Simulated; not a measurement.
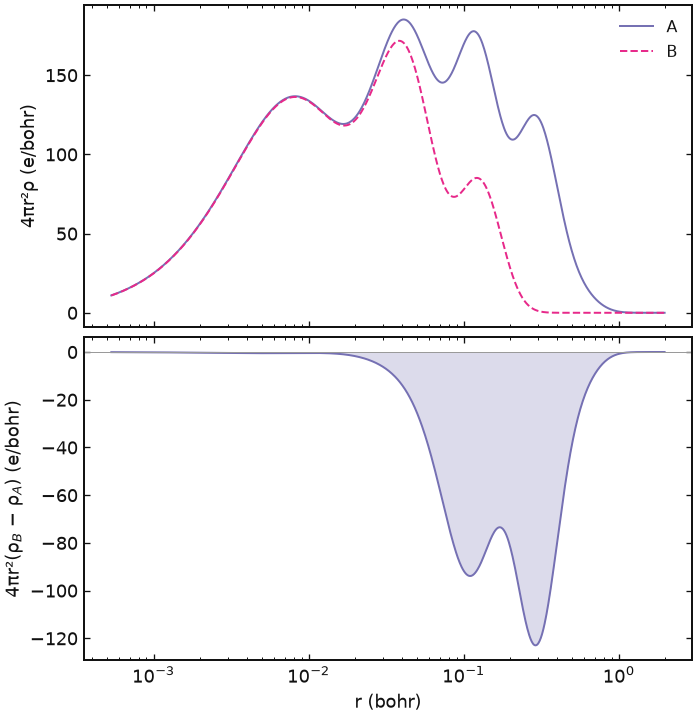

Two charge states of plutonium were computed: Pu³¹⁺ in [Kr] 4d10 4f14 5s2 5p1 (high spin); Pu⁷⁵⁺ in [Ar] 3d1 (high spin). All numbers are computed, not measured: scalar-relativistic Kohn-Sham, exchange-only LDA, spin-polarised, spherical densities, point nucleus (the in-house radial solver).

The plot shows both radial densities and the radial density of run B less that of run A; on the logarithmic r axis, areas aren't charges.

Which run is A and which is B? Where does the charge move?

Answer. A is Pu³¹⁺ in [Kr] 4d10 4f14 5s2 5p1 (high spin); B is Pu⁷⁵⁺ in [Ar] 3d1 (high spin). B holds hardly more charge than A anywhere and 44 electrons fewer where it is negative (most at r = 0.29 bohr), a net change of −44. The energy of B less that of A is 173.7 keV.

Run times: of two timed runs behind this, the shorter needed 0.16 s of wall time and the longer 0.26 s, on one thread (processor not recorded).
